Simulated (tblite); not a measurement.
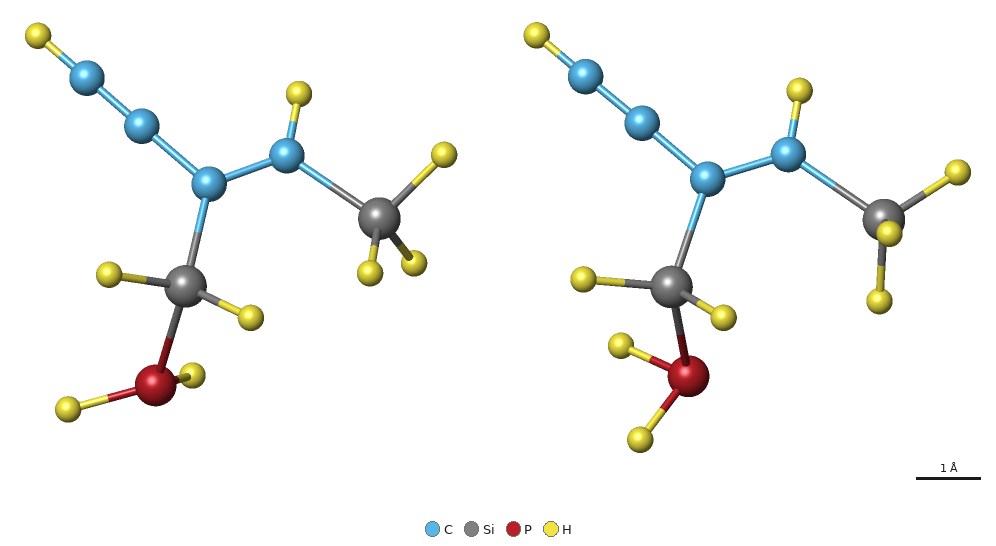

Two geometries of C4H9PSi2, drawn at one scale. One is the start of a relaxation, the other its converged end. The picture is a ball-and-stick view, seen at a tilt.

These are results of GFN2-xTB geometry optimisation, gas phase (tblite 0.8.0), not measurements. 

Which one is relaxed?

Answer. The right one is the relaxed one. The energy falls by 1.260 eV in 196 geometry steps. An H atom moves most after the best rigid fit: 1.28 Å. Largest moves by element: H 1.28 Å, P 0.71 Å, Si 0.23 Å, C 0.12 Å. Some distances before and after: Si–Si 3.294 → 3.548 Å, C–Si 1.814 → 1.898 Å, P–Si 2.177 → 2.245 Å, C–C 1.472 → 1.411 Å. Bond angles that change, for instance: H–P–H 114.0° → 92.3°, Si–P–H 115.2° → 95.1°, Si–P–H 114.4° → 94.8°. Among other motions, groups turn about C–Si by about 40°. Cost: 1.7 s on 1 thread of Arm Neoverse V1 (shared host).
